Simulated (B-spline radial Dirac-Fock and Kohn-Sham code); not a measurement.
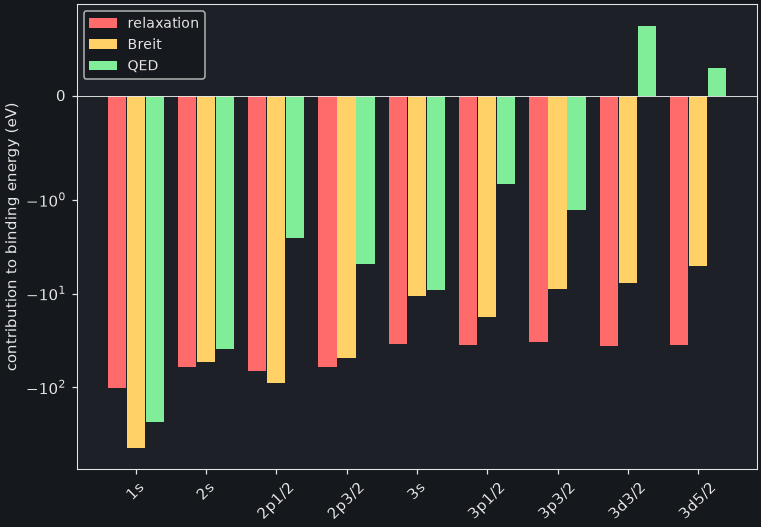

Bars give the relaxation, Breit and QED contributions (eV) to the binding energies of the deepest subshells, counted from the Koopmans value, on an axis that is logarithmic beyond ±1 eV. The figure is for Th⁺ in the configuration [Rn] 6d1 7s2. Computed with a B-spline radial atomic code: Dirac–Fock ΔSCF (average of configuration, Fermi nucleus, Breit and QED terms, no correlation). Open shells are averaged over j.

Q: Which correction is largest for 1s?

A: Breit, −444 eV.

Q: How does the QED term of 2p1/2 compare with that of 1s?

A: −2.6 eV against −237 eV; the QED terms are weighted to the region near the nucleus, where s electrons have the most density.

Q: For which subshell is the relaxation energy largest in size?

A: 1s, −102 eV.
